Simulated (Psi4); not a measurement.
**Run report: GeCl$_{4}$, single-point calculation**

The run: single-point calculation of GeCl$_{4}$, SMILES [Cl][Ge]([Cl])([Cl])[Cl]. Method and program: CCSD(T)/cc-pVDZ, RHF (Psi4 1.11).

The geometry was optimised with B3LYP/STO-3G.

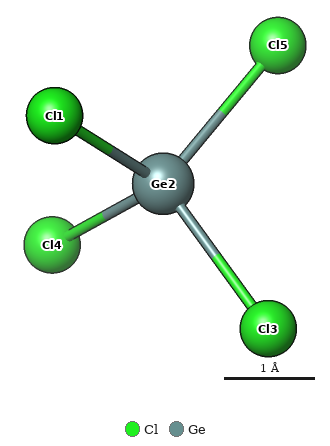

*The input geometry (ball-and-stick view, seen at an oblique angle; atoms are numbered from 1 in the order of the input). Sticks mark near contacts.*

## The input (cl4ge.py)
```python
import psi4

psi4.set_memory(1600000000)
psi4.set_num_threads(1)
psi4.core.set_output_file('run.log', False)

molecule = psi4.geometry("""
0 1
Cl    -0.998260    -0.082635     1.883881
Ge    -0.000268    -0.000377    -0.001114
Cl     1.644414    -1.360984     0.009586
Cl    -1.360666    -0.537881    -1.555609
Cl     0.715179     1.982262    -0.335392
symmetry c1
""")

psi4.set_options(dict(basis='cc-pVDZ', scf_type='pk', freeze_core='true'))

e_tot = psi4.energy('ccsd(t)')
print(f'ccsd(t) energy: {e_tot:.10f} Eh')
```

Run on 1 thread of Intel Xeon (Granite Rapids), 12 GiB of memory available, shared host.

Launch command:
```bash
python cl4ge.py
```

## Log
```
=> Loading Basis Set <=

    Name: CC-PVDZ
    Role: ORBITAL
    Keyword: BASIS

         ---------------------------------------------------------
                                   SCF
                              RHF Reference
                        1 Threads,   1525 MiB Core
         ---------------------------------------------------------

  ==> Geometry <==

    Molecular point group: c1
    Full point group: C1

    Geometry (in Angstrom), charge = 0, multiplicity = 1:

       Center              X                  Y                   Z               Mass
    ------------   -----------------  -----------------  -----------------  -----------------
         CL          -0.998276433139    -0.082629284201     1.883862828528    34.968852682000
         GE          -0.000284433139    -0.000371284201    -0.001132171472    73.921177761000
         CL           1.644397566861    -1.360978284201     0.009567828528    34.968852682000
         CL          -1.360682433139    -0.537875284201    -1.555627171472    34.968852682000
         CL           0.715162566861     1.982267715799    -0.335410171472    34.968852682000

  Running in c1 symmetry.

  Rotational constants: A =      0.03972  B =      0.03970  C =      0.03962 [cm^-1]
  Rotational constants: A =   1190.92488  B =   1190.17516  C =   1187.79343 [MHz]
  Nuclear repulsion =  802.750815993165247

  Charge       = 0
  Multiplicity = 1
  Electrons    = 100
  Nalpha       = 50
  Nbeta        = 50

  ==> Algorithm <==

  SCF Algorithm Type is PK.
  DIIS enabled.
  MOM disabled.
  Fractional occupation disabled.
  Guess Type is SAD.
  Energy threshold   = 1.00e-08
  Density threshold  = 1.00e-08
  Integral threshold = 1.00e-12

  ==> Primary Basis <==

  Basis Set: CC-PVDZ
    Blend: CC-PVDZ
    Number of shells: 43
    Number of basis functions: 99
    Number of Cartesian functions: 105
    Spherical Harmonics?: true
    Max angular momentum: 2

  ==> Integral Setup <==

  Using in-core PK algorithm.
   Calculation information:
      Number of atoms:                   5
      Number of AO shells:              43
      Number of primitives:            290
      Number of atomic orbitals:       105
      Number of basis functions:        99

      Integral cutoff                 1.00e-12
      Number of threads:                 1

  Performing in-core PK
  Using 24507450 doubles for integral storage.
  We computed 404406 shell quartets total.
  Whereas there are 447931 unique shell quartets.

  ==> DiskJK: Disk-Based J/K Matrices <==

    J tasked:                  Yes
    K tasked:                  Yes
    wK tasked:                  No
    Memory [MiB]:             1144
    Schwarz Cutoff:          1E-12

  Minimum eigenvalue in the overlap matrix is 1.4429503073E-02.
  Reciprocal condition number of the overlap matrix is 4.4851616477E-03.
    Using symmetric orthogonalization.

  ==> Pre-Iterations <==

  SCF Guess: Superposition of Atomic Densities via on-the-fly atomic UHF (no occupation information).

   -------------------------
    Irrep   Nso     Nmo
   -------------------------
     A         99      99
   -------------------------
    Total      99      99
   -------------------------

  ==> Iterations <==

                        Total Energy        Delta E     RMS |[F,P]|

   @RHF iter SAD: -3909.29538956395663   -3.90930e+03   0.00000e+00
   @RHF iter   1: -3913.15447863412965   -3.85909e+00   9.70612e-03 DIIS/ADIIS
   @RHF iter   2: -3913.47954845102413   -3.25070e-01   3.35223e-03 DIIS/ADIIS
   @RHF iter   3: -3913.52397766877857   -4.44292e-02   6.59380e-04 DIIS/ADIIS
   @RHF iter   4: -3913.52664422915768   -2.66656e-03   1.25991e-04 DIIS/ADIIS
   @RHF iter   5: -3913.52678562352594   -1.41394e-04   1.88454e-05 DIIS
   @RHF iter   6: -3913.52679091501386   -5.29149e-06   4.38739e-06 DIIS
   @RHF iter   7: -3913.52679120434777   -2.89334e-07   1.03715e-06 DIIS
   @RHF iter   8: -3913.52679122230120   -1.79534e-08   2.08179e-07 DIIS
   @RHF iter   9: -3913.52679122290829   -6.07088e-10   2.79075e-08 DIIS
   @RHF iter  10: -3913.52679122291784   -9.54969e-12   2.36547e-09 DIIS
  Energy and wave function converged.

  ==> Post-Iterations <==

    Orbital Energies [Eh]
    ---------------------

    Doubly Occupied:

       1A   -405.441096     2A   -104.865349     3A   -104.865157
       4A   -104.865135     5A   -104.865012     6A    -52.338863
       7A    -46.428133     8A    -46.428128     9A    -46.428126
      10A    -10.592949    11A    -10.592762    12A    -10.592751
      13A    -10.592624    14A     -8.060091    15A     -8.059903
      16A     -8.059893    17A     -8.059765    18A     -8.057086
      19A     -8.057085    20A     -8.056899    21A     -8.056898
      22A     -8.056889    23A     -8.056888    24A     -8.056762
      25A     -8.056761    26A     -7.360423    27A     -5.335488
      28A     -5.335481    29A     -5.335480    30A     -1.804835
      31A     -1.804823    32A     -1.804814    33A     -1.800457
      34A     -1.800446    35A     -1.165357    36A     -1.115127
      37A     -1.115020    38A     -1.114847    39A     -0.733139
      40A     -0.585790    41A     -0.585730    42A     -0.585534
      43A     -0.517185    44A     -0.517034    45A     -0.497092
      46A     -0.497032    47A     -0.496952    48A     -0.481236
      49A     -0.481191    50A     -0.481070

    Virtual:

      51A      0.053179    52A      0.147690    53A      0.148224
      54A      0.148432    55A      0.328008    56A      0.386459
      57A      0.386493    58A      0.386604    59A      0.451585
      60A      0.451615    61A      0.527795    62A      0.527955
      63A      0.528089    64A      0.694503    65A      0.700009
      66A      0.700298    67A      0.752591    68A      0.752787
      69A      0.753002    70A      0.806077    71A      0.806120
      72A      0.806150    73A      0.896707    74A      0.896770
      75A      0.896813    76A      0.938489    77A      0.938544
      78A      0.938632    79A      0.950913    80A      0.950921
      81A      0.958315    82A      0.958368    83A      0.958717
      84A      0.973356    85A      0.973466    86A      0.973479
      87A      1.018460    88A      1.018583    89A      1.018659
      90A      1.063095    91A      1.213197    92A      1.213560
      93A      1.214853    94A      1.253454    95A      1.254062
      96A      1.512433    97A      1.518156    98A      1.518226
      99A      1.518272

    Final Occupation by Irrep:
              A
    DOCC [    50 ]
    NA   [    50 ]
    NB   [    50 ]

  @RHF Final Energy: -3913.52679122291784

   => Energetics <=

    Nuclear Repulsion Energy =            802.7508159931652472
    One-Electron Energy =               -7034.6700351545405283
    Two-Electron Energy =                2318.3924279384577858
    Total Energy =                      -3913.5267912229178364

Computation Completed

Properties will be evaluated at   0.000000,   0.000000,   0.000000 [a0]

Properties computed using the SCF density matrix

 Multipole Moments:

 ------------------------------------------------------------------------------------
     Multipole            Electronic (a.u.)      Nuclear  (a.u.)        Total (a.u.)
 ------------------------------------------------------------------------------------

 L = 1.  Multiply by 2.5417464519 to convert [e a0] to [Debye]
 Dipole X            :         -0.0031375            0.0021159           -0.0010216
 Dipole Y            :         -0.0036673            0.0027620           -0.0009054
 Dipole Z            :         -0.0128861            0.0084222           -0.0044639
 Magnitude           :                                                    0.0046679

 ------------------------------------------------------------------------------------

	total time  =         49 seconds =       0.82 minutes
 MINTS: Wrapper to libmints.

   Calculation information:
      Number of threads:                 1
      Number of atoms:                   5
      Number of AO shells:              43
      Number of SO shells:              43
      Number of primitives:            290
      Number of atomic orbitals:       105
      Number of basis functions:        99

      Number of irreps:                  1
      Integral cutoff                 1.00e-12
      Number of functions per irrep: [  99 ]

 OEINTS: Overlap, kinetic, potential, dipole, and quadrupole integrals
         stored in file 35.

      Computing two-electron integrals...done
      Computed 11060817 non-zero two-electron integrals.
        Stored in file 33.

	Wfn Parameters:
	--------------------
	Wavefunction         = CCSD_T
	Number of irreps     = 1
	Number of MOs        = 99
	Number of active MOs = 70
	AO-Basis             = NONE
	Semicanonical        = false
	Reference            = RHF
	Print Level          = 1

	IRREP	# MOs	# FZDC	# DOCC	# SOCC	# VIRT	# FZVR
	-----	-----	------	------	------	------	------
	 A	   99	    29	    21	    0	    49	    0
	Transforming integrals...
	IWL integrals will be deleted.
	(OO|OO)...
	Presorting SO-basis two-electron integrals.
	Sorting File: SO Ints (nn|nn) nbuckets = 1
	Constructing frozen core operators
	Starting first half-transformation.
	Sorting half-transformed integrals.
	First half integral transformation complete.
	Starting second half-transformation.
	Two-electron integral transformation complete.
	(OO|OV)...
	Starting second half-transformation.
	Two-electron integral transformation complete.
	(OO|VV)...
	Starting second half-transformation.
	Two-electron integral transformation complete.
	(OV|OO)...
	Starting first half-transformation.
	Sorting half-transformed integrals.
	First half integral transformation complete.
	Starting second half-transformation.
	Two-electron integral transformation complete.
	(OV|OV)...
	Starting second half-transformation.
	Two-electron integral transformation complete.
	(OV|VV)...
	Starting second half-transformation.
	Two-electron integral transformation complete.
	(VV|OO)...
	Starting first half-transformation.
	Sorting half-transformed integrals.
	First half integral transformation complete.
	Starting second half-transformation.
	Two-electron integral transformation complete.
	(VV|OV)...
	Starting second half-transformation.
	Two-electron integral transformation complete.
	(VV|VV)...
	Starting second half-transformation.
	Two-electron integral transformation complete.
	Frozen core energy     =  -4420.34485353040964

	Size of irrep 0 of <ab|cd> integrals:      5.765 (MW) /     46.118 (MB)
	Total:                                     5.765 (MW) /     46.118 (MB)

	Size of irrep 0 of <ia|bc> integrals:      2.471 (MW) /     19.765 (MB)
	Total:                                     2.471 (MW) /     19.765 (MB)

	Size of irrep 0 of tijab amplitudes:       1.059 (MW) /      8.471 (MB)
	Total:                                     1.059 (MW) /      8.471 (MB)

	Nuclear Rep. energy          =    802.75081599316525
	SCF energy                   =  -3913.52679122291784
	One-electron energy          =   -551.89608559360033
	Two-electron energy          =    255.96333190792822
	Reference energy             =  -3913.52679122291647

	total time  =          3 seconds =       0.05 minutes
            **************************
            *                        *
            *        CCENERGY        *
            *                        *
            **************************

    Nuclear Rep. energy (wfn)     =  802.750815993165247
    SCF energy          (wfn)     = -3913.526791222917836
    Reference energy    (file100) = -3913.526791222916472

    Input parameters:
    -----------------
    Wave function   =     CCSD_T
    Reference wfn   =     RHF
    Brueckner       =     No
    Memory (Mbytes) =     1600.0
    Maxiter         =     50
    R_Convergence   =     1.0e-07
    E_Convergence   =     1.0e-06
    Restart         =     Yes
    DIIS            =     Yes
    AO Basis        =     NONE
    ABCD            =     NEW
    Cache Level     =     2
    Cache Type      =     LOW
    Print Level     =     1
    Num. of threads =     1
    # Amps to Print =     10
    Print MP2 Amps? =     No
    Analyze T2 Amps =     No
    Print Pair Ener =     No
    Local CC        =     No
    SCS-MP2         =     False
    SCSN-MP2        =     False
    SCS-CCSD        =     False

MP2 correlation energy -0.6366987665711419
                Solving CC Amplitude Equations
                ------------------------------
  Iter             Energy              RMS        T1Diag      D1Diag    New D1Diag    D2Diag
  ----     ---------------------    ---------   ----------  ----------  ----------   --------
     0        -0.636698766571142    0.000e+00    0.000000    0.000000    0.000000    0.126345
     1        -0.667616154814939    6.828e-02    0.006414    0.018406    0.018406    0.136210
     2        -0.679616371589740    2.041e-02    0.006885    0.019225    0.019225    0.144778
     3        -0.681618472312367    7.878e-03    0.007866    0.022473    0.022473    0.146963
     4        -0.681573950808973    1.492e-03    0.008050    0.023140    0.023140    0.147472
     5        -0.681569386599505    4.864e-04    0.008106    0.023366    0.023366    0.147527
     6        -0.681561361552463    1.510e-04    0.008123    0.023441    0.023441    0.147524
     7        -0.681559967074254    4.443e-05    0.008126    0.023453    0.023453    0.147516
     8        -0.681560759316104    1.288e-05    0.008127    0.023458    0.023458    0.147516
     9        -0.681560715513834    3.232e-06    0.008127    0.023458    0.023458    0.147515
    10        -0.681560640183616    9.195e-07    0.008127    0.023458    0.023458    0.147515
    11        -0.681560663938286    2.532e-07    0.008127    0.023458    0.023458    0.147515
    12        -0.681560665456009    7.051e-08    0.008127    0.023458    0.023458    0.147515

    Iterations converged.

    Largest TIA Amplitudes:
              9   0        -0.0201961811
             12   1        -0.0168562706
             11   2        -0.0167851466
             10   3        -0.0167742364
             16   2         0.0147660291
             17   1         0.0146002315
             15   3         0.0145952356
              9  39         0.0075454699
             11  11        -0.0060920432
             10  10         0.0058736315

    Largest TIjAb Amplitudes:
      9   9   0   0        -0.0271148253
     10  10   3   3        -0.0220824155
     11  11   2   2        -0.0215236987
     10  10   0   0        -0.0209440399
     11  11   0   0        -0.0208920695
     12  12   0   0        -0.0208844676
     12  12   1   1        -0.0205441514
     15  15   0   0        -0.0187581978
     16  16   0   0        -0.0186773530
     17  17   0   0        -0.0186513127

    SCF energy       (wfn)                    = -3913.526791222917836
    Reference energy (file100)                = -3913.526791222916472

    Opposite-spin MP2 correlation energy      =   -0.457759789815444
    Same-spin MP2 correlation energy          =   -0.178938976755698
    Singles MP2 correlation energy            =   -0.000000000000000
    MP2 correlation energy                    =   -0.636698766571142
      * MP2 total energy                      = -3914.163489989487516

    Opposite-spin CCSD correlation energy     =   -0.512224973495228
    Same-spin CCSD correlation energy         =   -0.169335691960781
    Singles CCSD correlation energy           =    0.000000000000000
    CCSD correlation energy                   =   -0.681560665456009
      * CCSD total energy                     = -3914.208351888372363

            **************************
            *                        *
            *        CCTRIPLES       *
            *                        *
            **************************

    Wave function   =    CCSD_T
    Reference wfn   =      RHF

    Nuclear Rep. energy (wfn)                =  802.750815993165247
    SCF energy          (wfn)                = -3913.526791222917836
    Reference energy    (file100)            = -3913.526791222916472
    CCSD energy         (file100)            =   -0.681560665456009
    Total CCSD energy   (file100)            = -3914.208351888372363

    Number of ijk index combinations:             1771
    Approx. words needed per explicit thread:          470596
    Number of threads for explicit ijk threading:    1

    MKL num_threads set to 1 for explicit threading.

    (T) energy                                =   -0.016817370484782
      * CCSD(T) total energy                  = -3914.225169258857477
```

## Standard output
```
ccsd(t) energy: -3914.2251692589 Eh
```

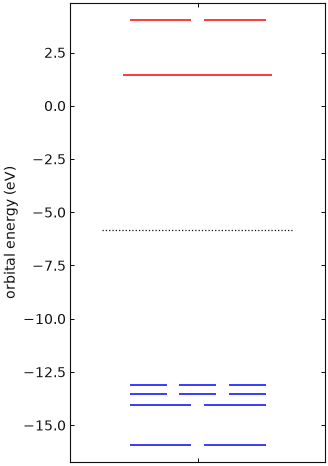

*Orbital energies near the frontier (SCF reference); the dotted line parts filled from empty levels, and levels within 0.02 eV of each other stand side by side.*

Highest filled −13.09 eV, lowest empty 1.45 eV, 14.54 eV apart.

## Summary

- outcome: converged
- total energy: −3914.225169 hartree
- SCF energy: −3913.526791 hartree
- MP2 energy: −3914.163490 hartree
- CCSD energy: −3914.208352 hartree
- correlation energy: −0.698378 hartree
- (T) correction: −0.016817 hartree
- basis functions: 99
- T1 diagnostic: 0.008
- HOMO of the SCF reference: −13.09 eV
- LUMO of the SCF reference: 1.45 eV
- wall time: 2.2 min
- peak memory: 0.67 GiB
